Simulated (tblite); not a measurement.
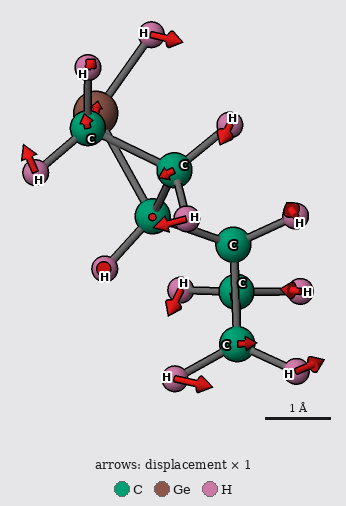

A relaxation of C6H11Ge (multiplicity 2). The starting structure is drawn; red arrows show the displacements, at their true length. The two geometries are superimposed by the best rigid fit.

A ball-and-stick model, seen from a free direction.

The calculation used GFN2-xTB geometry optimisation, gas phase in tblite. 

Which element moves most?

Hydrogen: up to 0.68 Å, against 0.32 Å for carbon.

What happened in the run?

The largest move after the best rigid fit is that of an H atom, 0.68 Å. Largest moves by element: H 0.68 Å, C 0.32 Å, Ge 0.21 Å. Among the contacts that change: C–Ge 1.919 → 2.087 Å, C–Ge 1.936 → 2.042 Å, Ge–H 1.527 → 1.599 Å, C–H 1.129 → 1.085 Å. Bond angles that change, for instance: C–Ge–H 118.2° → 99.2°, C–C–C 90.0° → 105.8°, C–Ge–H 110.5° → 98.5°. Among other motions, torsion angles change about C–C by about 20°. The energy falls by 136.6 kJ/mol in 104 geometry steps.

The GFN2-xTB geometry optimisation behind this (18 atoms in its input) took 0.72 s of wall time on one thread of Arm Neoverse V1, with a peak memory of 0.18 GiB. The host was shared with other jobs.
